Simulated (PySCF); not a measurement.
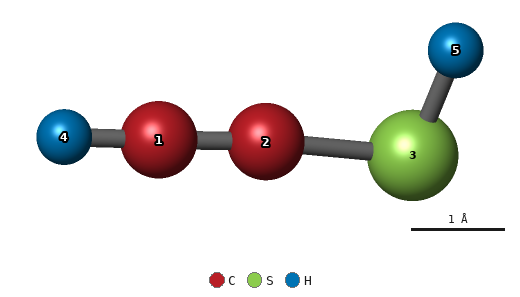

The input geometry (ball-and-stick view, seen at a tilt; atoms are numbered from 1 in the order of the input).

# C2H2S (charge +1): single-point calculation

The run: single-point calculation of C2H2S, charge +1, multiplicity 2. Method and program: B3LYP/6-31G*, UKS (PySCF 2.14.0).

The geometry is that of the parent species in another charge or spin state. The geometry comes from this level: PBE0-D4/def2-TZVP.

## Input file (job.py)
```python
from pyscf import gto, dft

mol = gto.Mole()
mol.atom = [
    ('C', (-1.196800, -0.342000, 0.001900)),
    ('C', (0.000700, -0.223700, 0.026100)),
    ('S', (1.678900, -0.197600, 0.083400)),
    ('H', (-2.256800, -0.433400, -0.021800)),
    ('H', (1.823900, 1.123100, -0.131000)),
]
mol.spin = 1
mol.verbose = 3
mol.basis = '6-31g*'
mol.charge = 1
mol.max_memory = 1860
mol.build()

mf = dft.UKS(mol, xc='b3lyp')
mf.conv_tol = 1e-10
mf.grids.level = 5
mf.kernel()
if not mf.converged:
    mf = mf.newton().run(mf.mo_coeff, mf.mo_occ)

e_final = mf.e_tot
print(f'total energy: {e_final:.8f} hartree')
```

Run as:
```bash
OMP_NUM_THREADS=1 python job.py
```

## The program's output
```
WARN: HOMO -0.27123891967146 >= LUMO -0.271238919671459

converged SCF energy = -475.174448500742  <S^2> = 0.76026267  2S+1 = 2.0102365
total energy: -475.17444850 hartree
```

## Summary

```csv
quantity,value
outcome,converged
total energy,−475.174449 hartree
basis functions,50
⟨S²⟩,0.760
hardware,"1 thread of Arm Neoverse V1, 24 GiB of memory available, shared host"
wall time,15 s
peak memory,0.28 GiB
```
